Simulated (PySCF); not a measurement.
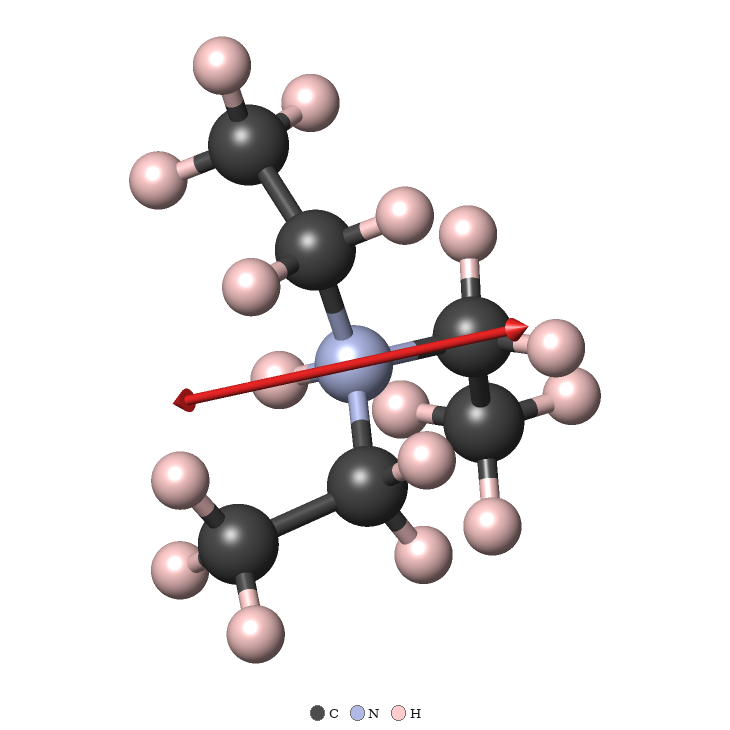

The double arrow shows the direction of the transition dipole to excited singlet state 3 (its length means nothing). The species has charge +1 and is a spin singlet. Computed geometry: PBE0-D3(BJ)/def2-SVP optimisation. No frequency run is at hand to confirm it as a minimum. Level of theory: TDDFT ωB97X-D/def2-SVPD, vertical, IEF-PCM cyclohexane (non-equilibrium linear response), core orbitals frozen in the response (PySCF 2.14.0).

> Give its energy, strength and character.

10.36 eV (120 nm), oscillator strength 0.036, mainly HOMO−2 → LUMO (weight 0.57); transition dipole 0.95 D.

The TDDFT wB97X-D/def2-SVPD run behind this (23 atoms in its input) took 78 s of wall time on one thread of Intel Xeon Platinum 8259CL, with a peak memory of 1.3 GiB. The host was shared with other jobs, which can slow a run.
